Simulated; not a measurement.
# Calculations on HF and related structures

## 1. Relaxation

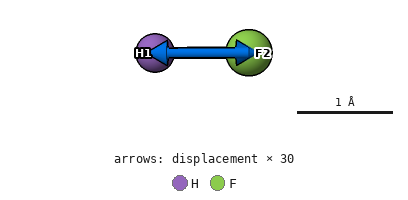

A relaxation of HF. The starting structure is drawn; blue arrows show the displacements, magnified 30 times. The two geometries are superimposed by the best rigid fit.

A ball-and-stick model, seen at a tilt.

It is one of the separated products of a reaction.

Computed with RKS PBE0-D4/def2-TZVP. Set-up: force threshold 0.005 eV/Å; at most 200 steps.

What happened in the run?

Answer. The largest moves after the best rigid fit, 0.037 Å, are those of H1 and F2. By element the largest moves are F 0.037 Å, H 0.037 Å. Some distances before and after: H1–F2 0.994 → 0.920 Å. The energy falls by 13.4 kJ/mol in 5 geometry steps. The largest force component goes from 2.5 to under 0.0001 eV/Å.

## 2. Relaxation

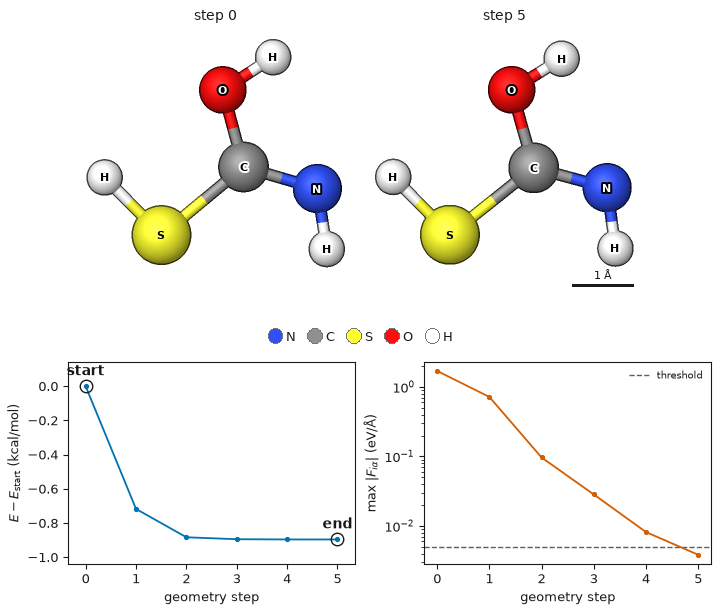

First and last geometry of a relaxation of CH₃NOS, with the history of the run. Style: ball-and-stick. Shown face on.

It is one of the separated products of a reaction.

Theory: RKS PBE0-D4/def2-TZVP.

Input file:
```yaml
crystal:
  periodic: [false, false, false]
  atoms:
    - {symbol: N, position_ang: [-0.106751, 0.936246, 0.538006]}
    - {symbol: C, position_ang: [0.426533, 0.076444, -0.237327]}
    - {symbol: S, position_ang: [1.939210, 0.328310, -1.088746]}
    - {symbol: O, position_ang: [-0.134212, -1.096000, -0.462254]}
    - {symbol: H, position_ang: [-0.971459, -1.131509, 0.060994]}
    - {symbol: H, position_ang: [0.403255, 1.801928, 0.642021]}
    - {symbol: H, position_ang: [1.938812, -0.871385, -1.689593]}
basis:
  gaussian: {orbitals: def2-TZVP}
hamiltonian: {xc: pbe0, dispersion: d4}
relax: {f_tol: 0.005, max_steps: 200}
```

Command:
```bash
dft run in.yaml --threads 4 --pin off --events-out ev --progress --plain --max-ram 9574MiB
```

Did the run converge, and what did it change?

It converged. Over 5 geometry steps the energy falls by 0.90 kcal/mol. Largest force component: 1.7 eV/Å at the start, 0.0038 eV/Å at the end. The atom that moves furthest after the best rigid fit is H5 (0.026 Å). Largest moves by element: H 0.026 Å, C 0.025 Å, N 0.019 Å, S 0.010 Å, O 0.003 Å. Near-neighbour distances that change, for instance: C2–O4 1.319 → 1.341 Å, O4–H5 0.988 → 0.968 Å, N1–C2 1.275 → 1.259 Å, C2–S3 1.754 → 1.764 Å. Among the angles between lasting bonds that change: N1–C2–S3 124.0° → 126.3°, C2–N1–H6 115.4° → 113.3°. Cost: 11 s on 4 threads of Arm Neoverse V1, with other jobs on the host.

```json
{"step": "0", "E − E(0), kcal/mol": "0.00", "largest force component, eV/Å": "1.6982"}
{"step": "1", "E − E(0), kcal/mol": "-0.72", "largest force component, eV/Å": "0.7168"}
{"step": "2", "E − E(0), kcal/mol": "-0.88", "largest force component, eV/Å": "0.0965"}
{"step": "3", "E − E(0), kcal/mol": "-0.89", "largest force component, eV/Å": "0.0284"}
{"step": "4", "E − E(0), kcal/mol": "-0.90", "largest force component, eV/Å": "0.0082"}
{"step": "5", "E − E(0), kcal/mol": "-0.90", "largest force component, eV/Å": "0.0038"}
```

## 3. Reaction

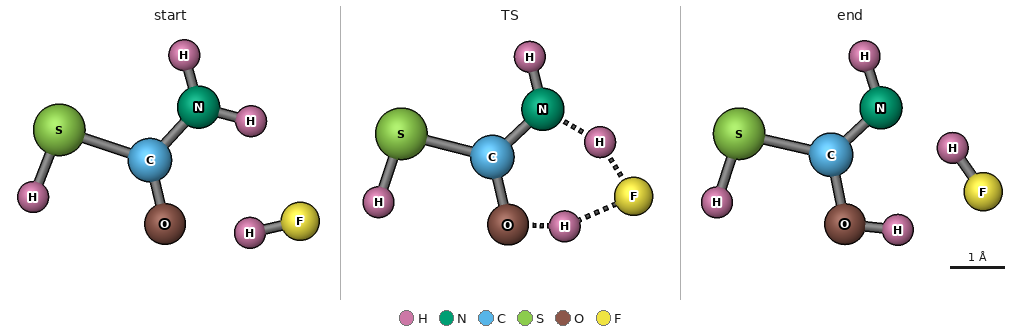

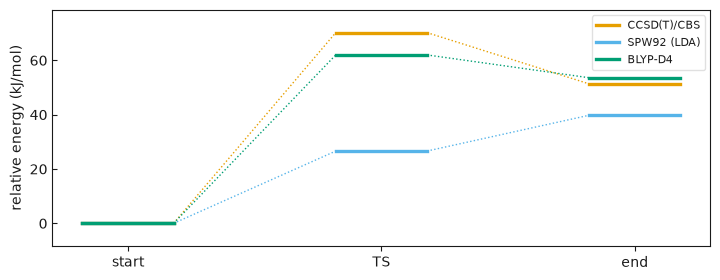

A reaction step of CH4FNOS, with its energy diagram. Style: ball-and-stick. Shown at a tilt. Dashed sticks mark bonds that form or break.

Stationary points at PBE0-D4/def2-TZVP, single-point energies with CCSD(T)/CBS, SPW92 (LDA), BLYP-D4 (def2-TZVPP where no basis is named). The energies are electronic, without zero-point or thermal terms, and both ends are the minima reached downhill from the saddle, with any fragments still in contact. CCSD(T)/CBS stands for a frozen-core estimate: MP2 correlation extrapolated from def2-TZVPP and def2-QZVPP, CCSD(T) minus MP2 from the smaller set.

Describe the step and its energetics.

From the start over the saddle to the end, bonds form: F–H (2.08 → 1.19 → 0.99 Å), H–O (1.59 → 1.05 → 0.99 Å). Bonds break: H–N (1.01 → 1.23 → 1.53 Å), F–H (0.96 → 1.40 → 1.74 Å). The saddle has one imaginary mode, 846i cm⁻¹. With CCSD(T)/CBS the barrier is 70.2 kJ/mol from the start and 18.9 kJ/mol from the end, and the end lies 51.3 kJ/mol above the start.

| level | barrier from the start (kJ/mol) | barrier from the end (kJ/mol) | the end less the start (kJ/mol) |
| --- | --- | --- | --- |
| CCSD(T)/CBS | 70.2 | 18.9 | 51.3 |
| SPW92 (LDA) | 26.6 | −13.2 | 39.8 |
| BLYP-D4 | 62.0 | 8.4 | 53.6 |

Against CCSD(T)/CBS, BLYP-D4 comes closest on the barrier from the start (−8.2 kJ/mol) and SPW92 (LDA) misses most (−43.6 kJ/mol).
